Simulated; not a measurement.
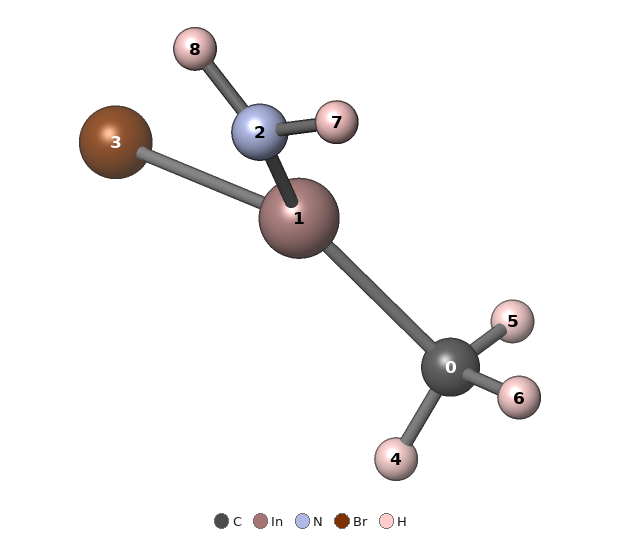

The picture shows the input geometry. Atoms are numbered from 0, in the order of the input.

The calculation was set up as follows.

```yaml
crystal:
  periodic: [false, false, false]
  atoms:
    - {symbol: C, position_ang: [-0.033198, 1.492210, -0.911751]}
    - {symbol: In, position_ang: [-0.372928, -0.323481, 0.144671]}
    - {symbol: N, position_ang: [0.877696, -1.687939, 0.913565]}
    - {symbol: Br, position_ang: [-2.717884, -1.136661, 0.374932]}
    - {symbol: H, position_ang: [-0.484037, 1.411961, -1.900923]}
    - {symbol: H, position_ang: [-0.513249, 2.309786, -0.373735]}
    - {symbol: H, position_ang: [1.033037, 1.693270, -1.008401]}
    - {symbol: H, position_ang: [1.806911, -1.426964, 1.205102]}
    - {symbol: H, position_ang: [0.491951, -2.378580, 1.539441]}
basis:
  gaussian: {orbitals: def2-SVP}
hamiltonian: {xc: {name: r2SCAN}, dispersion: d4}
md: {timestep: 1 fs, n_steps: 20, ensemble: nve, temperature: 500, initial_velocities: maxwell_boltzmann, seed: 991}
```

Command:

```sh
dft run in.yaml --threads 4 --pin off --events-out ev --progress --plain --max-ram 10444MiB
```

What the program printed (its end):

```
mean field -77819.76175015 eV, -2859.8234961889 hartree, gradient 2.3e-5 eV, S^2 0.000000; 1 other end points of the search recorded, 0 dependent functions left out
the calculation of the forces begins
reference -77819.76176405 eV, -2859.8234966998 hartree; 37, 37 occupied and 74, 74 virtual orbitals, 1281 factors
md step    20: t =    20.00 fs  T =   231.6 K  F+E_penalty+E_count = -77819.80331172 eV  E_kin = 0.209517 eV  conserved = -77819.59379455 eV  (31 SCF iters, 3 dispersion substeps)
Total energy: -77819.80332562 eV, -2859.8250240593 hartree
Atom 0 at    -0.039762     1.583176    -0.934766 Å, force     0.133073     0.277359     0.694811 eV/Å
Atom 1 at    -0.400274    -0.342571     0.138288 Å, force     1.700596    -0.027418    -0.193451 eV/Å
Atom 2 at     0.941117    -1.690705     1.034509 Å, force    -0.463201     1.295432    -0.720734 eV/Å
Atom 3 at    -2.692661    -1.121418     0.371995 Å, force    -0.926052    -0.251368     0.179116 eV/Å
Atom 4 at    -0.400921     1.623830    -1.982265 Å, force    -0.150019    -0.248137     0.418514 eV/Å
Atom 5 at    -0.542434     2.378021    -0.313831 Å, force     0.197720    -0.607355    -0.547656 eV/Å
Atom 6 at     1.040543     1.832799    -0.945470 Å, force    -0.212236    -0.225092     0.069942 eV/Å
Atom 7 at     1.855693    -1.842599     0.623528 Å, force     0.101216     0.083101     0.003040 eV/Å
Atom 8 at     0.694174    -2.461872     1.633088 Å, force    -0.381098    -0.296523     0.096419 eV/Å
Dipole moment:     0.548201     0.206163    -0.139209 e Å
```

Self-consistency was reached.

Cost: the calculation behind this (9 atoms in its input) needed 23 s on 4 threads of Intel Xeon 6975P-C. The host was shared with other jobs. The program was a development build.
